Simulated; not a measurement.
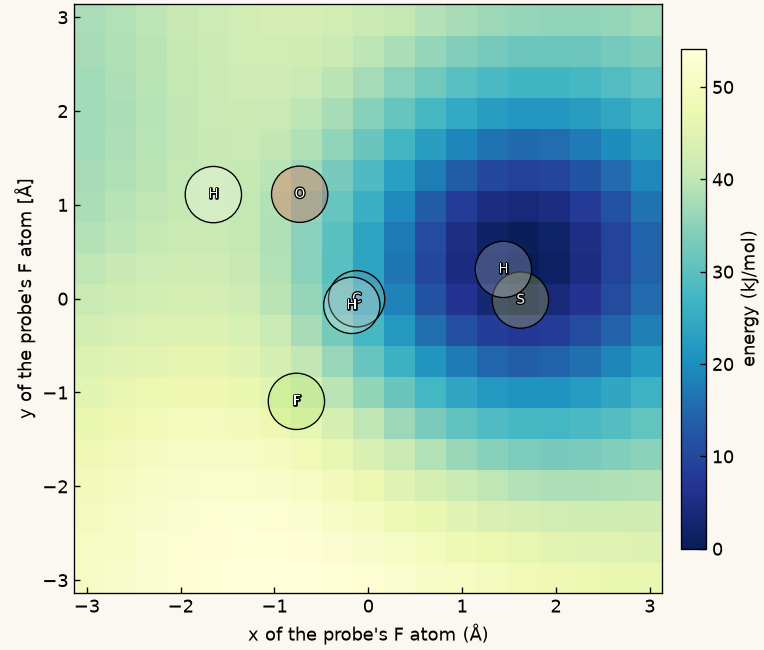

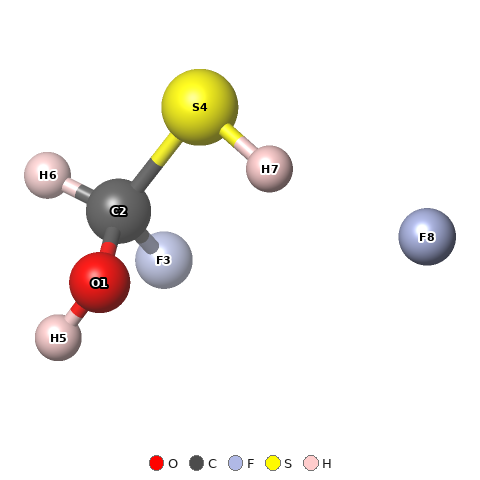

Energy landscape of CH₃FOS (SMILES OC(F)S) with the probe F-. The probe is moved over a plane parallel to the molecule's main plane, 3.68 Å above it. First axis: x of the probe's F atom. Second axis: y of the probe's F atom. Nothing is relaxed (molecule and probe rigid). The grid has 19 × 19 points. Points are written as (first, second). Energies: kJ/mol, counted from the lowest grid point. All numbers below come from RHF/def2-SVPD.

In the figure: one coloured cell a grid point, labelled circles for the molecule's atoms, projected on the plane. The second picture is the structure at the lowest point.

Summarise what can be read from the map.

The lowest grid point is at (1.65 Å, 0.33 Å) [nearest 1 H at 2.31 Å]. It is the only kind of minimum in the scanned range. The highest grid point, (−0.99 Å, −2.97 Å), lies 54.1 kJ/mol above the lowest. Fitted over the points near the minimum, the curvatures are about 0.24 and 0.29 eV/Å² along the soft and the stiff direction.

The values on the grid:

| y of the probe's F atom ↓, x of the probe's F atom → | −2.97 | −2.31 | −1.65 | −0.99 | −0.33 | 0.33 | 0.99 | 1.65 | 2.31 | 2.97 |
| --- | --- | --- | --- | --- | --- | --- | --- | --- | --- | --- |
| 2.97 | 37.8 | 39.6 | 41.6 | 42.8 | 42.4 | 40.2 | 37.6 | 35.8 | 35.5 | 36.6 |
| 2.31 | 37.2 | 39.2 | 41.2 | 41.7 | 39.5 | 34.8 | 29.8 | 27.0 | 27.6 | 30.4 |
| 1.65 | 37.2 | 39.1 | 40.8 | 40.1 | 35.4 | 27.1 | 18.9 | 15.2 | 17.2 | 22.8 |
| 0.99 | 38.1 | 39.8 | 40.8 | 38.6 | 31.2 | 19.4 | 8.2 | 3.8 | 7.7 | 16.1 |
| 0.33 | 39.9 | 41.5 | 41.8 | 38.5 | 29.8 | 16.7 | 4.5 | 0.0 | 4.7 | 14.0 |
| −0.33 | 42.6 | 44.1 | 44.3 | 41.0 | 33.0 | 21.6 | 11.2 | 7.3 | 10.7 | 18.1 |
| −0.99 | 45.4 | 47.1 | 47.6 | 45.3 | 39.5 | 31.4 | 24.0 | 20.7 | 22.0 | 26.3 |
| −1.65 | 47.9 | 49.8 | 50.8 | 49.7 | 46.2 | 41.1 | 36.4 | 33.6 | 33.4 | 35.0 |
| −2.31 | 49.6 | 51.5 | 52.8 | 52.7 | 51.0 | 48.2 | 45.1 | 43.0 | 42.0 | 42.0 |
| −2.97 | 50.5 | 52.3 | 53.7 | 54.1 | 53.5 | 52.0 | 50.2 | 48.6 | 47.4 | 46.7 |

The table holds every second grid line.

Each point was launched as `dft run input.yaml --threads 1 --pin off --max-ram 2560MiB --backend cpu --events-out ev --progress --plain --runs-dir out`. Time for the 361 points that were run: 40 min on 1 thread of Arm Neoverse N1 (shared host).
